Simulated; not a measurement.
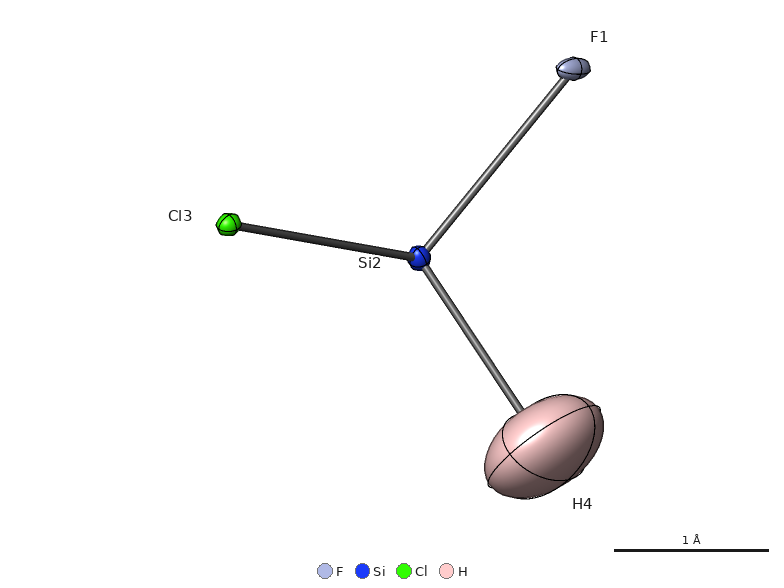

Displacement ellipsoids at the 50 % level, enlarged 2 times, from the internal vibrations of the free molecule (harmonic, no overall translation or rotation; no half-axis is drawn under 0.075 Å). Charge 0, doublet. Vibrations computed with UKS PBE0-D4/def2-TZVP. Temperature: 100 K.

List U_eq and the three principal root-mean-square amplitudes for each kind of atom.

| atom | U_eq (Å²) | rms amplitudes (Å) |
| --- | --- | --- |
| F1 | 0.00093 | 0.007, 0.023, 0.047 |
| Si2 | 0.00050 | 0.010, 0.022, 0.031 |
| Cl3 | 0.00032 | 0.003, 0.013, 0.028 |
| H4 | 0.0166 | 0.088, 0.140, 0.150 |

Cost: the PBE0-D4/def2-TZVP vibrational analysis behind this (4 atoms in its input) took 25 s on 2 threads of AMD EPYC 7R13. The host was shared, and the program was a development build.
